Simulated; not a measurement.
# C$_{2}$H$_{7}$FSi: what the fields show

Input file:

```
crystal:
  periodic: [false, false, false]
  atoms:
    - {symbol: Si, position_ang: [0.415544, 0.019118, -0.561621]}
    - {symbol: F, position_ang: [-0.078397, 0.531478, -2.004258]}
    - {symbol: H, position_ang: [1.844557, -0.365036, -0.716874]}
    - {symbol: C, position_ang: [0.246297, 1.423142, 0.641511]}
    - {symbol: C, position_ang: [-0.607785, -1.456205, -0.088670]}
    - {symbol: H, position_ang: [0.612316, 1.126574, 1.628506]}
    - {symbol: H, position_ang: [0.824579, 2.290401, 0.315004]}
    - {symbol: H, position_ang: [-0.797912, 1.728595, 0.745575]}
    - {symbol: H, position_ang: [-0.276392, -1.858563, 0.872758]}
    - {symbol: H, position_ang: [-0.518987, -2.249752, -0.833971]}
    - {symbol: H, position_ang: [-1.663819, -1.189651, 0.002041]}
basis:
  gaussian: {orbitals: def2-TZVPP}
hamiltonian: {xc: pbe0, dispersion: d4}
output: {orbitals: {seedname: orbitals}}
```

Run with:

```sh
dft run in.yaml --threads 4 --pin off --events-out ev --progress --plain --max-ram 9574MiB
```

The reactant side of a reaction path; geometry: PBE0-D4/def2-TZVP.

Computed with an electronic-structure code, RKS PBE0-D4/def2-TZVPP.

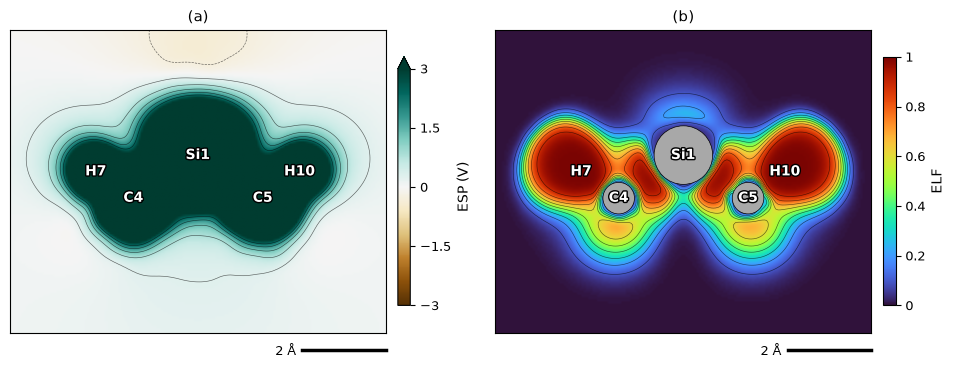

Figure 1. (a) molecular electrostatic potential; (b) electron localisation function on the plane of atoms C4, Si1 and C5. Grey discs cover the atomic cores in the ELF map.

What does the map show?

Answer.
- Atoms in the plane: Si, C and H.
- C–Si (1.86 Å): the ELF peaks at about 0.95 between the atoms: a covalent bond.
- C–H (1.09 Å): the ELF climbs to about 1 towards the hydrogen, as it does in any bond to H (a covalent bond by its length).
- In this plane, outside the dense part of the molecule, the potential is most negative (−0.4 V) near F2, which lies off the plane.

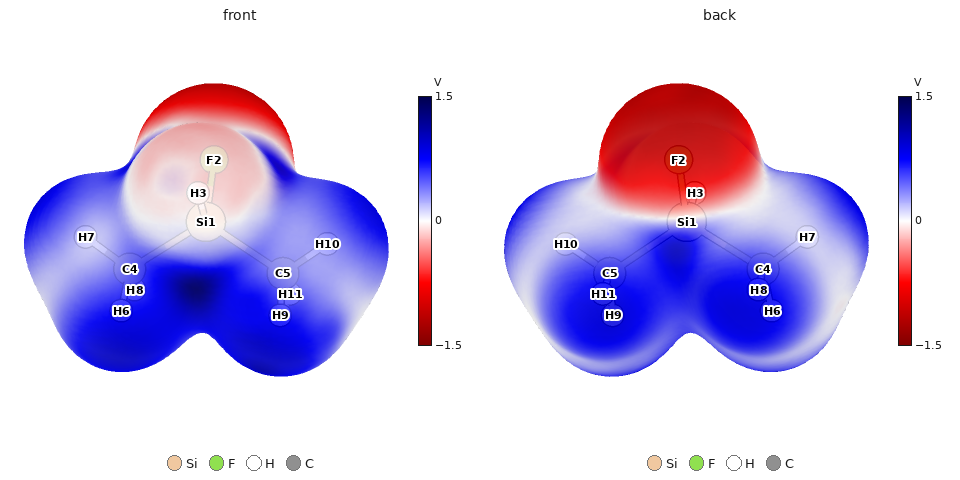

Figure 2. The electrostatic potential painted on the density surface at 0.002 e/bohr³, seen from the front and from behind; the colour scale runs from red (negative) to blue (positive).

Describe the electrostatic potential map.

Answer. The most negative region (about −1.2 V) lies over F2, the most positive (about +1.2 V) over Si1.

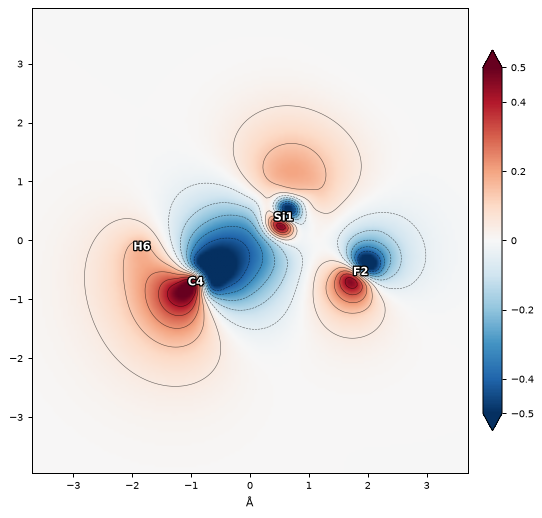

Figure 3. The HOMO on the plane of atoms Si1, C4 and H6 (values in Å⁻³ᐟ²; the overall sign is arbitrary).

Where does this orbital lie, and at what energy?

Answer. Its weight (Hirshfeld) is mainly on C4 (about 25 %), C5 (about 25 %), Si1 (about 20 %) and F2 (about 10 %). Its energy is −8.86 eV.

A run of the PBE0-D4/def2-TZVPP calculation behind this (11 atoms in its input) took 2.3 s of wall time on 4 threads of Arm Neoverse V1. The host was shared with other jobs. The program was a development build.
